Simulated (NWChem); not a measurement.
# CH3BF2O (SMILES COB(F)F) at 5 levels

We compute a comparison of 5 runs (HF/STO-3G, HF/3-21G, B3LYP/6-31G*, MP2/6-31+G*) of CH3BF2O. 

The results are computed with NWChem 7.3.0.

## (1) Starting point

CH3BF2O: 8 atoms, total charge 0, spin state singlet. SMILES: `COB(F)F`. Geometry: relaxed at PBE0-D4/def2-TZVP.

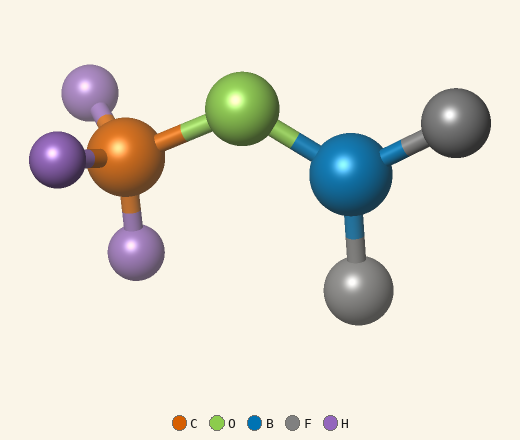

Viewed from a chosen angle; carbon orange, oxygen green, boron blue, fluorine grey, hydrogen purple.

## (2) Energy and gradient at HF/STO-3G (run 1)

File work.nw:

```
start work
title "CH3BF2O gradient"
memory 2200 mb
charge 0
geometry units angstrom noautosym nocenter noautoz
  C     -0.803100    -0.094400     0.714000
  O     -0.293000    -0.345500    -0.583700
  B      0.930000     0.038400    -0.966200
  F      1.335400    -0.232500    -2.193400
  F      1.768700     0.686400    -0.165400
  H     -1.712800     0.500500     0.621100
  H     -1.050300    -1.048800     1.181000
  H     -0.082800     0.438800     1.336900
end
basis "ao basis" spherical bse
  * library STO-3G
end
scf
  thresh 1e-08
  maxiter 80
  noprint "final vectors analysis"
end
task scf gradient
```

Launch:

```
$ nwchem work.nw > work.out
```

What it wrote:

```text
[...]
  functions       =    28
[...]
  wavefunction    = RHF
[...]
         Total SCF energy =   -333.615680481240
      One-electron energy =   -809.137935658525
      Two-electron energy =    302.775767968185
 Nuclear repulsion energy =    172.746487209099
        Time for solution =      0.7s
[...]
                         RHF ENERGY GRADIENTS
    atom               coordinates                        gradient
                 x          y          z           x          y          z
   1 C      -1.517639  -0.178390   1.349264   -0.004562  -0.001398   0.001490
   2 O      -0.553690  -0.652900  -1.103033    0.008423   0.007363   0.010467
   3 B       1.757445   0.072565  -1.825853   -0.023809  -0.009621   0.001530
   4 F       2.523540  -0.439361  -4.144925    0.005492  -0.000526  -0.007931
   5 F       3.342358   1.297108  -0.312561    0.009417   0.005926   0.005249
   6 H      -3.236723   0.945808   1.173709    0.002720  -0.001804  -0.003082
   7 H      -1.984779  -1.981945   2.231766    0.001523   0.001007  -0.004142
   8 H      -0.156469   0.829212   2.526375    0.000796  -0.000946  -0.003582
[...]
```

Run time: 1.4 s. Hardware: 1 thread of AMD EPYC 9R45 (Zen 5), shared host; peak memory 0.1 GiB.

## (3) Energy and forces at HF/3-21G (run 2)

File ch3bf2o.nw:

```
start ch3bf2o
memory 2200 mb

geometry units au noautosym nocenter noautoz
  C  -1.51763905 -0.17839015  1.34926445
  O  -0.55368975 -0.65290038 -1.10303314
  B   1.75744530  0.07256548 -1.82585338
  F   2.52354027 -0.43936132 -4.14492528
  F   3.34235860  1.29710801 -0.31256070
  H  -3.23672291  0.94580793  1.17370890
  H  -1.98477935 -1.98194476  2.23176655
  H  -0.15646932  0.82921182  2.52637486
end

basis spherical bse
  * library 3-21G
end

scf
  thresh 1e-08
  maxiter 80
end

task scf gradient
```

Launch:

```
$ nwchem ch3bf2o.nw > ch3bf2o.out
```

What it wrote:

```text
[...]
  functions       =    51
[...]
  wavefunction    = RHF
[...]
         Total SCF energy =   -336.391510624852
      One-electron energy =   -809.071897139222
      Two-electron energy =    299.933911725510
 Nuclear repulsion energy =    172.746474788859
        Time for solution =      0.7s
[...]
                         RHF ENERGY GRADIENTS
    atom               coordinates                        gradient
                 x          y          z           x          y          z
   1 C      -1.517639  -0.178390   1.349264    0.019312  -0.001980  -0.028346
   2 O      -0.553690  -0.652900  -1.103033   -0.000489   0.001613   0.005091
   3 B       1.757445   0.072565  -1.825853    0.005017   0.006113   0.011014
   4 F       2.523540  -0.439361  -4.144925   -0.009915   0.002468   0.018521
   5 F       3.342359   1.297108  -0.312561   -0.010536  -0.008991  -0.012425
   6 H      -3.236723   0.945808   1.173709   -0.006666   0.004247  -0.001332
   7 H      -1.984779  -1.981945   2.231767   -0.001723  -0.007304   0.002803
   8 H      -0.156469   0.829212   2.526375    0.004999   0.003835   0.004675
[...]
```

It took 1.6 s on 1 thread of AMD EPYC 9R45 (Zen 5), shared host; peak memory 0.099 GiB.

Runs 3 to 4 aren't shown in full; the table further down has their settings and results.

## (4) Energy and gradient at MP2/6-31+G(d) (spherical functions) (run 5)

File a.nw:

```
start a
title "CH3BF2O"
memory 2200 mb
geometry noautosym nocenter noautoz
  C     -0.803100    -0.094400     0.714000
  O     -0.293000    -0.345500    -0.583700
  B      0.930000     0.038400    -0.966200
  F      1.335400    -0.232500    -2.193400
  F      1.768700     0.686400    -0.165400
  H     -1.712800     0.500500     0.621100
  H     -1.050300    -1.048800     1.181000
  H     -0.082800     0.438800     1.336900
end
basis spherical bse
  * library 6-31+G*
end
scf
  thresh 1e-08
  maxiter 80
  noprint "final vectors analysis"
end
mp2
  freeze core 5
  tight
end
task mp2 gradient
```

Launch:

```
$ nwchem a.nw > a.out
```

What it wrote:

```text
[...]
  functions       =    96
[...]
  wavefunction    = RHF
[...]
         Total SCF energy =   -338.225012507493
      One-electron energy =   -811.366275648335
      Two-electron energy =    300.394775931743
 Nuclear repulsion energy =    172.746487209099
        Time for solution =      9.1s
[...]
          Total MP2 energy          -338.948942151047
[...]
                         mp2 ENERGY GRADIENTS
    atom               coordinates                        gradient
                 x          y          z           x          y          z
   1 C      -1.517639  -0.178390   1.349264    0.005120  -0.002502  -0.013013
   2 O      -0.553690  -0.652900  -1.103033    0.007106   0.005606   0.007151
   3 B       1.757445   0.072565  -1.825853    0.006636   0.002231  -0.001643
   4 F       2.523540  -0.439361  -4.144925   -0.006020   0.003930   0.017971
   5 F       3.342358   1.297108  -0.312561   -0.012097  -0.009513  -0.012023
   6 H      -3.236723   0.945808   1.173709    0.000249  -0.000207   0.001028
   7 H      -1.984779  -1.981945   2.231766   -0.000189   0.000826   0.000620
   8 H      -0.156469   0.829212   2.526375   -0.000805  -0.000372  -0.000091
[...]
```

Run time: 26 s. Hardware: 1 thread of AMD EPYC 9R45 (Zen 5), shared host; peak memory 0.37 GiB.

## (5) All runs side by side

| run | level | iteration cap | module | energy (Eh) | dipole moment (D) | largest force (eV/Å) | wall time |
| --- | --- | --- | --- | --- | --- | --- | --- |
| 1 | HF/STO-3G | 80 | scf | -333.615680 | 1.69 | 1.323 | 1.4 s |
| 2 | HF/3-21G | 80 | scf | -336.391511 | 2.94 | 1.767 | 1.6 s |
| 3 | B3LYP/6-31G* (spherical functions) | 100 | dft | -339.829068 | 2.23 | 0.342 | 16 s |
| 4 | B3LYP/6-31G* (Cartesian functions) | 100 | dft | -339.833553 | 2.23 | 0.320 | 17 s |
| 5 | MP2/6-31+G* (spherical functions) | 80 | mp2 | -338.948942 | 2.60 | 1.004 | 26 s |

## (6) What came out

```
                                                      quantity          value
                                           run 5: total energy  -338.94894 Eh
run 5: dipole moment (of the density that the program reports)         2.60 D
            run 5: correlation energy (5 core orbitals frozen)     -723.9 mEh
                               run 5: largest force on an atom     1.004 eV/Å
```

The dipole moment (its size) runs from 1.69 D (HF/STO-3G) to 2.94 D (HF/3-21G). Over runs 2, 3, 4 the HOMO–LUMO gap runs from 10.67 eV (B3LYP/6-31G*) to 19.32 eV (HF/3-21G). The two ends differ in method and basis. In run 1 the basis is minimal, so the values are rough. All runs together took 62 s, the longest 26 s.
